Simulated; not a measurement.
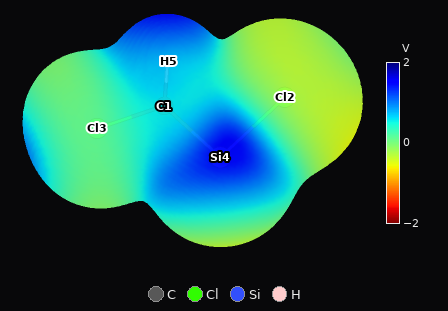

Figure 1: CHCl2Si (SMILES Cl[CH][Si]Cl) (doublet). The electrostatic potential painted on the density surface at 0.002 e/bohr³, seen across its widest extent; red is negative and blue positive.

Geometry: B3LYP-D3(BJ)/6-311G**.

Method: isolated molecule in a Gaussian basis; Kohn-Sham density functional theory, functional PBE0.

Input

```
crystal:
  periodic: [false, false, false]
  atoms:
    - {symbol: C, position_ang: [0.131857, 0.724815, -0.142348]}
    - {symbol: Cl, position_ang: [0.264855, -1.619675, -1.929812]}
    - {symbol: Cl, position_ang: [-0.149775, 1.815682, 1.165250]}
    - {symbol: Si, position_ang: [-0.456422, -1.047900, -0.004463]}
    - {symbol: H, position_ang: [0.654326, 1.202658, -0.966917]}
basis:
  gaussian:
    orbitals: def2-TZVPD
magnetization:
  spin_polarized: true
  initial_magnetization: 1
hamiltonian:
  xc: pbe0
output: {forces: true, orbitals: {seedname: orbitals}}
```

Launched as:

```sh
dft run input.yaml --threads 2 --pin off --max-ram 4350MiB --events-out events.jsonl --progress --plain --runs-dir runs
```

**Which sites attract a positive test charge, and which a negative one?**

A positive charge is drawn to the negative regions and a negative charge to the positive ones. The most negative region (about −0.5 V) lies over Cl2, the most positive (about +1.5 V) over Si4. Cl3 shows a σ-hole: about +0.9 V at the tip opposite its bond, against about +0.1 V on its flanks.

**What dipole moment does the calculation give?**

Its dipole moment is 1.27 D.

Cost: the run behind this (5 atoms in its input) took 11 s on 2 threads of Intel Xeon Platinum 8259CL (Skylake/Cascade Lake). The host was shared, and the program was a development build.
